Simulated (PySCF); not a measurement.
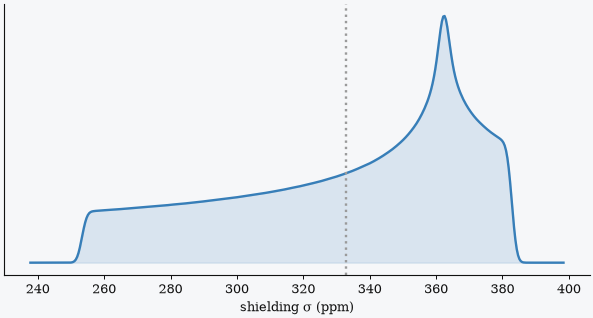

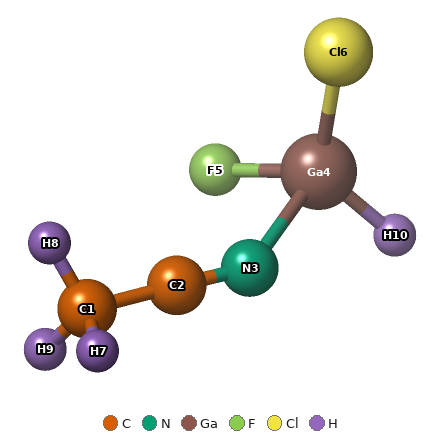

Static powder pattern (¹⁹F) from GIAO shielding tensors of C₂H₄ClFGaN, SMILES CC#[N+][Ga@@H-]([F])[Cl], singlet, PBE0/pcSseg-1 in PySCF 2.14.0, at a GFN2-xTB geometry (no frequency check); absolute shielding, one fixed geometry of the isolated molecule without any motion, no dipolar terms. The dotted line is the isotropic value; skew is 3(σiso − σ22)/span.

**The pattern belongs to F5. Give the principal values, span and skew.**

F5: σ11, σ22, σ33 = 253, 362, 383 ppm, isotropic 333, span 130 ppm, skew −0.68.

Caveats: the tight-binding geometry is rougher than a DFT one and adds to the error; relativity, spin-orbit coupling included, is left out, which matters for Ga nuclei and their neighbours.

Time and hardware: the PBE0/pcSseg-1 NMR shielding run behind this (10 atoms in its input) needed 14 s of wall time on one thread of Arm Neoverse V2, with a peak memory of 0.7 GiB. The host was shared with other jobs.
